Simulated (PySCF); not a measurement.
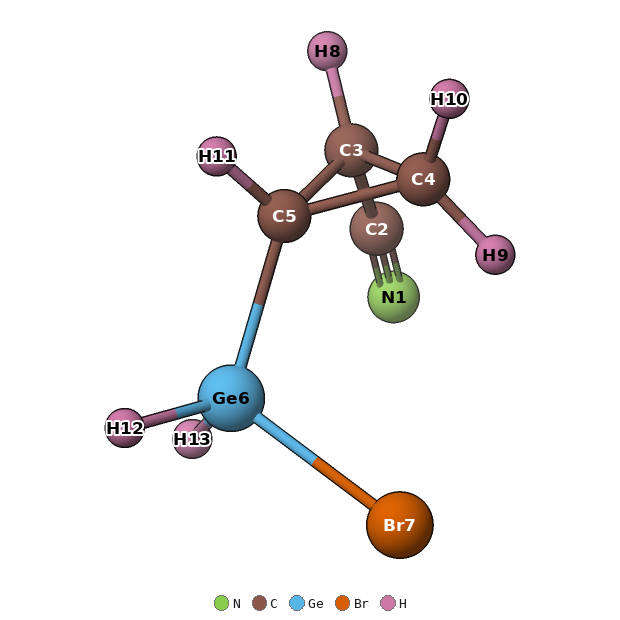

Computed geometry: GFN2-xTB optimisation. No frequency run is at hand to confirm it as a minimum. Method: B3LYP/pcJ-1 (pcSseg-1 on Br) (pcSseg-1 on Ge) indirect spin-spin coupling, non-relativistic, gas phase (PySCF 2.14.0). Isotopes: 13C, 1H, 15N.

Give the spin–spin coupling constants of these pairs, with the number of bonds between them: N1/C2, N1/C3, N1/C5, N1/H8, N1/C4.

```tsv
pair	bonds apart	J (Hz)
N1, C2	1	−21.9
N1, C3	2	3.1
N1, C5	3	−0.6
N1, H8	3	−1.4
N1, C4	3	−0.5
```

The geometry is semi-empirical. Around Br, Ge such bond lengths and angles can be off by a tenth of an ångström or more and by several degrees, and values that hang on the shape move with them.

The PySCF run behind this (13 atoms in its input) took 1.9 min (wall time) on one thread of Arm Neoverse V2, with a peak memory of 1.2 GiB. The host was shared, so the time is rough.
